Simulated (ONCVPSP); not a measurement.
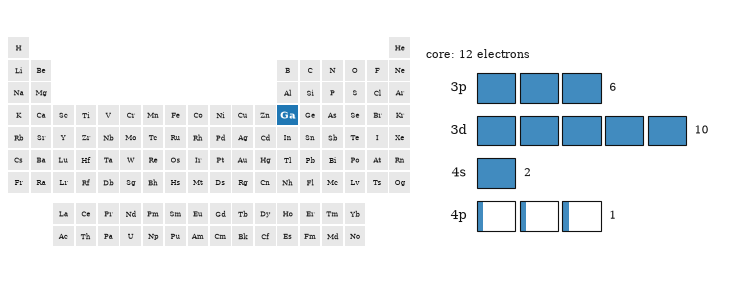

*Left, the place of gallium in the periodic table; right, the valence shells of the reference configuration: a box for each of the 2l + 1 orbitals, shaded by the share of the shell that is filled, with the electron count at the right.*

Pseudopotential generation: Ga (part 1 of 2)

- system: gallium (Ga, Z = 31), core [Ne] 3s2, reference valence 3p6 3d10 4s2 4p1, valence charge 19.
- method: ONCV potential, PBE, fully relativistic, made with ONCVPSP 4.0.1

### Summary

- outcome: generated, with a ghost state
- cutoffs needed: 51 Ha and 58 Ha (the cutoffs at which the residual kinetic energy of the hardest occupied pseudo-wave falls to 1 and 0.1 mHa per electron)
- ghost test: GHOST(-) flagged for s at -58.8 eV; no localised positive-energy state flagged
- configuration tests: 2 of 4 tests not solved
- rms error of d²Exc/dni dnj: 6.85 mHa without and 6.40 mHa with the model core
- largest excitation error among the tests solved: +2.1 meV (all-electron minus pseudo) for 3p6 3d10 4s1 4p0
- range over which the phases arctan(r R′/R) at the test radius agree within 0.05 rad (a looser test near the poles than one of phase shifts): p3/2: over the whole range computed; p1/2: over the whole range computed; d5/2: over the whole range computed; d3/2: over the whole range computed; s: not judged, the stored energies step over a narrow level; f7/2: not judged, local potential alone; f5/2: not judged, local potential alone
- hardware: 1 CPU thread, shared host
- wall time: 5.5 s

### Remarks

The potential has a bound ghost state, so it can't be used as it stands. Warnings of the program, in the generation or the tests: psatom_r: WARNING lschvkbb convergence error n,l,kap,iter= 3 1 -2.

### Input
```
# ATOM AND REFERENCE CONFIGURATION
# atsym  z   nc   nv     iexc    psfile
  Ga 31.00    4    4        4      upf
#
#   n    l    f
    1    0    2.00
    2    0    2.00
    2    1    6.00
    3    0    2.00
    3    1    6.00
    3    2   10.00
    4    0    2.00
    4    1    1.00
#
# PSEUDOPOTENTIAL AND OPTIMIZATION
# lmax
    2
#
#   l,   rc,      ep,       ncon, nbas, qcut
    0    1.85    0.00    4    7    3.00
    1    1.35    0.00    4    8   12.70
    2    1.35    0.00    4    9   10.80
#
# LOCAL POTENTIAL
# lloc, lpopt,  rc(5),   dvloc0
    4    5    0.85    2.00
#
# VANDERBILT-KLEINMAN-BYLANDER PROJECTORs
# l, nproj, debl
    0    2    1.25
    1    3    2.20
    2    2    1.50
#
# MODEL CORE CHARGE
# icmod, fcfact, rcfact
    3    5.75    1.15
#
# LOG DERIVATIVE ANALYSIS
# epsh1, epsh2, depsh
   -5.00    5.00    0.04
#
# OUTPUT GRID
# rlmax, drl
    6.00    0.01
#
# TEST CONFIGURATIONS
# ncnf
    4
# nvcnf
#   n    l    f
    4
    3    1    6.00
    3    2   10.00
    4    0    2.00
    4    1    0.00
#
    4
    3    1    6.00
    3    2   10.00
    4    0    1.00
    4    1    0.00
#
    4
    3    1    6.00
    3    2   10.00
    4    0    0.00
    4    1    0.00
#
    4
    3    1    6.00
    3    2    9.00
    4    0    0.00
    4    1    0.00
#
```

Launched with:
```bash
oncvpspr.x < Ga.dat > Ga.out
```

### Output (extracts)
```
ONCVPSP  (Optimized Norm-Conservinng Vanderbilt PSeudopotential)
relativistic version 4.0.1

#   n    l    f        energy (Ha)
    1    0    2.00    -3.7583740D+02
    2    0    2.00    -4.6371650D+01
    2    1    6.00    -4.0032105D+01    -4.1048379D+01
    3    0    2.00    -5.4418276D+00
    3    1    6.00    -3.5884777D+00    -3.7217216D+00
    3    2   10.00    -6.9699814D-01    -7.1395769D-01
    4    0    2.00    -3.2880775D-01
    4    1    1.00    -9.3403228D-02    -9.7652274D-02

Reference configufation results
  iterations    32
  all-electron total energy (Ha)   -1.94401869D+03

Begin loop to  construct optimized pseudo wave functions
and semi-local pseudopoentials for all angular momenta

   Wellstate for l =  0  n =  5 kap= -1
     eigenvalue =   0.9212
     asymptotic potential =   1.4212
     half-point radius =  3.4391

Calculating optimized projector #   1

 for l=   0

    Fraction of norm inside rc  0.328997
    Optimizing pswf for qcut=   3.00 a_B^-1,  ecut=   4.51 Ha
    Residual kinetic energy error=  8.79D-03 Ha

    Energy error per electron        Cutoff
         Ha          eV             Ha
         0.01000     0.27211        4.32
         0.00100     0.02721       22.50
         0.00010     0.00272       33.09
         0.00001     0.00027       38.82

Calculating optimized projector #   2

 for l=   0

    Fraction of norm inside rc  0.210747
    Optimizing pswf for qcut=   3.00 a_B^-1,  ecut=   4.51 Ha
    Residual kinetic energy error=  3.10D-02 Ha

    Energy error per electron        Cutoff
         Ha          eV             Ha
         0.01000     0.27211        5.61
         0.00100     0.02721       15.93
         0.00010     0.00272       43.05
         0.00001     0.00027       53.32

   Wellstate for l =  1  n =  5 kap= -2
     eigenvalue =   2.1066
     asymptotic potential =   2.6066
     half-point radius =  2.7419

Calculating optimized projector #   1

 for l=   1

    Fraction of norm inside rc  0.975282
    Optimizing pswf for qcut=  12.71 a_B^-1,  ecut=  80.75 Ha
    Residual kinetic energy error=  5.98D-09 Ha

    Energy error per electron        Cutoff
         Ha          eV             Ha
         0.01000     0.27211       39.64
         0.00100     0.02721       49.40
         0.00010     0.00272       57.61
         0.00001     0.00027       64.62

Calculating optimized projector #   2

 for l=   1

    Fraction of norm inside rc  0.032172
    Optimizing pswf for qcut=  12.71 a_B^-1,  ecut=  80.75 Ha
    Residual kinetic energy error=  9.37D-10 Ha

    Energy error per electron        Cutoff
         Ha          eV             Ha
         0.01000     0.27211       25.40
         0.00100     0.02721       37.60
         0.00010     0.00272       48.36
         0.00001     0.00027       57.36

Calculating optimized projector #   3

 for l=   1

    Fraction of norm inside rc  0.118563
    Optimizing pswf for qcut=  12.71 a_B^-1,  ecut=  80.75 Ha
    Residual kinetic energy error=  1.02D-08 Ha

    Energy error per electron        Cutoff
         Ha          eV             Ha
         0.01000     0.27211       33.57
         0.00100     0.02721       45.45
         0.00010     0.00272       55.22
         0.00001     0.00027       63.61

   Wellstate for l =  1  n =  5 kap=  1
     eigenvalue =   2.1023

Calculating optimized projector #   1

 for l=   1

    Fraction of norm inside rc  0.977812
    Optimizing pswf for qcut=  12.71 a_B^-1,  ecut=  80.75 Ha
    Residual kinetic energy error=  6.55D-09 Ha

    Energy error per electron        Cutoff
         Ha          eV             Ha
         0.01000     0.27211       40.23
         0.00100     0.02721       49.92
         0.00010     0.00272       58.07
         0.00001     0.00027       65.04

Calculating optimized projector #   2

 for l=   1

    Fraction of norm inside rc  0.034882
    Optimizing pswf for qcut=  12.71 a_B^-1,  ecut=  80.75 Ha
    Residual kinetic energy error=  1.33D-09 Ha

    Energy error per electron        Cutoff
         Ha          eV             Ha
         0.01000     0.27211       26.21
         0.00100     0.02721       38.49
         0.00010     0.00272       49.23
         0.00001     0.00027       58.20

Calculating optimized projector #   3

 for l=   1

    Fraction of norm inside rc  0.122714
    Optimizing pswf for qcut=  12.71 a_B^-1,  ecut=  80.75 Ha
    Residual kinetic energy error=  1.40D-08 Ha

    Energy error per electron        Cutoff
         Ha          eV             Ha
         0.01000     0.27211       34.33
         0.00100     0.02721       46.20
         0.00010     0.00272       56.00
         0.00001     0.00027       64.41

   Wellstate for l =  2  n =  4 kap= -3
     eigenvalue =   0.8030
     asymptotic potential =   1.3030
     half-point radius =  3.0082

Calculating optimized projector #   1

 for l=   2

    Fraction of norm inside rc  0.886381
    Optimizing pswf for qcut=  10.79 a_B^-1,  ecut=  58.18 Ha
    Residual kinetic energy error=  6.90D-05 Ha

    Energy error per electron        Cutoff
         Ha          eV             Ha
         0.01000     0.27211       44.69
         0.00100     0.02721       51.19
         0.00010     0.00272       57.86
         0.00001     0.00027      160.88

Calculating optimized projector #   2

 for l=   2

    Fraction of norm inside rc  0.081553
    Optimizing pswf for qcut=  10.79 a_B^-1,  ecut=  58.18 Ha
    Residual kinetic energy error=  6.41D-05 Ha

    Energy error per electron        Cutoff
         Ha          eV             Ha
         0.01000     0.27211       41.56
         0.00100     0.02721       50.17
         0.00010     0.00272       57.17
         0.00001     0.00027      104.22

   Wellstate for l =  2  n =  4 kap=  2
     eigenvalue =   0.7860

Calculating optimized projector #   1

 for l=   2

    Fraction of norm inside rc  0.889526
    Optimizing pswf for qcut=  10.79 a_B^-1,  ecut=  58.18 Ha
    Residual kinetic energy error=  7.04D-05 Ha

    Energy error per electron        Cutoff
         Ha          eV             Ha
         0.01000     0.27211       44.76
         0.00100     0.02721       51.24
         0.00010     0.00272       57.95
         0.00001     0.00027      161.39

Calculating optimized projector #   2

 for l=   2

    Fraction of norm inside rc  0.080830
    Optimizing pswf for qcut=  10.79 a_B^-1,  ecut=  58.18 Ha
    Residual kinetic energy error=  6.55D-05 Ha

    Energy error per electron        Cutoff
         Ha          eV             Ha
         0.01000     0.27211       41.61
         0.00100     0.02721       50.21
         0.00010     0.00272       57.24
         0.00001     0.00027      105.07

Construct Vanderbilt / Kleinmman-Bylander projectors

B matrix Hermiticity error, ll=  0  kap= -1
   1   2    7.3667D-05

  Orthonormal projector coefficients  1.0223E+01  1.2293E+00

B matrix Hermiticity error, ll=  1  kap= -2
   1   2    3.0005D-04
   1   3   -8.3164D-04
   2   3    7.4507D-05

  Orthonormal projector coefficients  2.8444E+00 -1.1834E+00 -9.1101E-02

B matrix Hermiticity error, ll=  1  kap=  1
   1   2    3.2088D-04
   1   3   -8.6420D-04
   2   3    7.6985D-05

  Orthonormal projector coefficients  2.7208E+00 -1.4023E+00 -1.3268E-01

B matrix Hermiticity error, ll=  2  kap= -3
   1   2    2.0222D-04

  Orthonormal projector coefficients -8.4033E+00 -3.4806E+00

B matrix Hermiticity error, ll=  2  kap=  2
   1   2    2.0422D-04

  Orthonormal projector coefficients -8.4477E+00 -3.5060E+00

 Orthonormal scalar projector coefficients, l =  1
  2.7985E+00 -1.2552E+00 -1.0357E-01  2.3099E-03 -1.3651E-04 -3.1877E-06

 Orthonormal spin-orbit projector coefficients, l =  1
  2.5699E-01 -1.0872E-01  9.7669E-02  1.1473E-02 -1.2753E-03 -7.3275E-05

 Orthonormal scalar projector coefficients, l =  2
 -8.4211E+00 -3.4907E+00 -8.4576E-07 -3.1395E-07

 Orthonormal spin-orbit projector coefficients, l =  2
  1.8018E-02  1.0251E-02 -2.6105E-04 -7.1948E-05

Model core correction analysis
  based on d2Exc/dn_idn_j

d2excae - all-electron derivatives

   -3.066221D-02   -2.408900D-02   -2.061378D-03   -7.865602D-04
   -2.408906D-02   -2.329386D-02   -4.778698D-03   -1.929344D-03
   -2.061281D-03   -4.778352D-03   -2.714149D-02   -2.031908D-02
   -7.865426D-04   -1.929146D-03   -2.031710D-02   -2.366086D-02

d2excps - pseudofunction derivatives with no core correction

   -4.823012D-02   -3.525574D-02   -2.301750D-03   -1.289809D-03
   -3.525597D-02   -3.350283D-02   -5.989267D-03   -2.310661D-03
   -2.301483D-03   -5.988514D-03   -3.254090D-02   -2.437437D-02
   -1.289802D-03   -2.310189D-03   -2.437139D-02   -2.834646D-02

rms 2nd derivative error    6.846917E-03

rmatch, rhocmatch    0.3560   63.1060

Teter function model core charge with specified parameters

d2excps - pseudofunction derivatives with core correction

   -4.550490D-02   -3.511956D-02   -2.278746D-03   -1.182604D-03
   -3.511979D-02   -3.349269D-02   -5.988044D-03   -2.305343D-03
   -2.278476D-03   -5.987292D-03   -3.254073D-02   -2.437346D-02
   -1.182575D-03   -2.304872D-03   -2.437049D-02   -2.834224D-02

rms 2nd derivative error    6.399325E-03

Pseudoatom total energy -192.336051

Diagnostic tests using Vanderbilt-Kleinman-Bylander pseudopotentials
  relativistic with J = L +/- 1/2 projectors

   l  kap   rcore       rmatch      e in        delta e    norm test   slope test

   0  -1   1.8555589   1.9118977  -0.3288078  -0.0000012   1.0000321   1.0001958
   0  -1   1.8555589   1.9118977   0.9211922   0.0000022   1.0001358   1.0001358

   1  -2   1.3513933   1.3924246  -3.5884777  -0.0000032   1.0002453   1.0002340
   1   1   1.3513933   1.3924246  -3.7217216   0.0000052   1.0002553   1.0002355
   1  -2   1.3513933   1.3924246  -0.0934032   0.0000042   1.0000569   1.0000253
   1   1   1.3513933   1.3924246  -0.0976523   0.0000119   1.0001016   1.0000621
   1  -2   1.3513933   1.3924246   2.1065968   0.0001112   1.0002635   1.0002635
   1   1   1.3513933   1.3924246   2.0936009   0.0001434   1.0002571   1.0002571

   2  -3   1.3513933   1.3924246  -0.6969981  -0.0000085   1.0001695   1.0001988
   2   2   1.3513933   1.3924246  -0.7139577  -0.0000017   1.0001833   1.0001777
   2  -3   1.3513933   1.3924246   0.8030019   0.0000140   1.0002878   1.0002878
   2   2   1.3513933   1.3924246   0.8004117   0.0000190   1.0002843   1.0002843

Diagnostic tests using Vanderbilt-Kleinman-Bylander pseudopotentials
  relativistic with scalar and spin-orbit non-local projectors

   l  kap   rcore       rmatch      e in        delta e    norm test   slope test

   0  -1   1.8555589   1.9118977  -0.3288078  -0.0000012   1.0000321   1.0001958
   0  -1   1.8555589   1.9118977   0.9211922   0.0000022   1.0001358   1.0001358

   1  -2   1.3513933   1.3924246  -3.5884777  -0.0000024   1.0002440   1.0002328
   1   1   1.3513933   1.3924246  -3.7217216   0.0000033   1.0002517   1.0002316
   1  -2   1.3513933   1.3924246  -0.0934032   0.0000039   1.0000537   1.0000256
   1   1   1.3513933   1.3924246  -0.0976523   0.0000114   1.0000956   1.0000628
   1  -2   1.3513933   1.3924246   2.1065968   0.0001016   1.0002634   1.0002634
   1   1   1.3513933   1.3924246   2.0936009   0.0001245   1.0002573   1.0002573

   2  -3   1.3513933   1.3924246  -0.6969981  -0.0000085   1.0001695   1.0001988
   2   2   1.3513933   1.3924246  -0.7139577  -0.0000017   1.0001833   1.0001777
   2  -3   1.3513933   1.3924246   0.8030019   0.0000140   1.0002878   1.0002878
   2   2   1.3513933   1.3924246   0.8004117   0.0000190   1.0002843   1.0002843

Ghost test for J = L + 1/2

 Testing for bound ghosts
   n   l    E NL Schr. Eq   E Basis Diag.   E Cutoff

       0                       -2.159074     54.17  WARNING - GHOST(-)
   1   0       -0.328809       -0.322045     54.17

   2   1       -3.588481       -3.588480    217.68
   3   1       -0.093399        0.065422    217.68

   3   2       -0.697007       -0.696488    243.09
```

(Continued in part 2.)
